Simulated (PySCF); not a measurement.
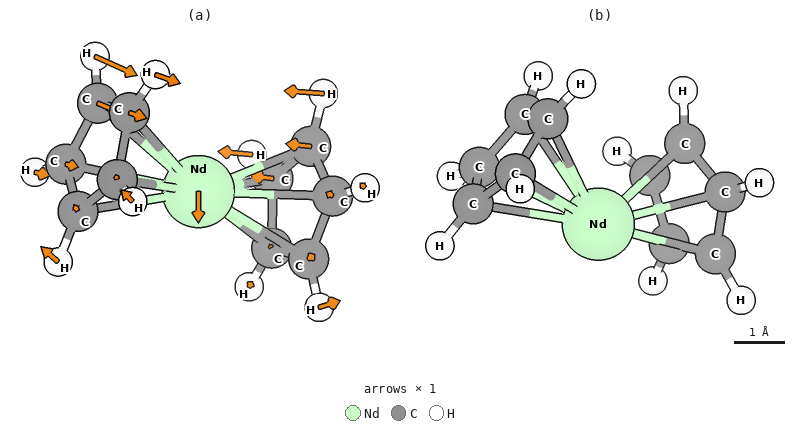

The structure of C10H10Nd (charge +1) before (left) and after (right) a relaxation, at one scale. The orange arrows give the displacements, at their true length.

The picture is a ball-and-stick view, seen at a tilt.

The start is a saddle point found before, displaced along its imaginary mode.

Computed with PySCF 2.14.0, RKS TPSS, Nd lcecp-1-SVP with ECP49, C def2-SVP, H def2-SVP; non-relativistic Hamiltonian with scalar-relativistic core potentials; density fitting. 

Question: What changed between the two?

Answer: The largest move after the best rigid fit is that of an H atom, 1.06 Å. Largest moves by element: H 1.06 Å, Nd 0.71 Å, C 0.67 Å. Some distances before and after: C–Nd 2.744 → 2.660 Å, C–Nd 2.734 → 2.679 Å, C–Nd 2.726 → 2.699 Å, C–Nd 2.721 → 2.715 Å. Among the angles between lasting bonds that change: Nd–C–C 75.4° → 73.0°, Nd–C–H 118.8° → 120.8°. The energy falls by 0.342 eV in 17 geometry steps. Largest force component: 0.19 eV/Å at the start, 0.018 eV/Å at the end.

Timing: a run of the PySCF calculation behind this (21 atoms in its input) took 7.3 min on 4 threads of Arm Neoverse V1. The host was shared with other jobs, which can slow a run.
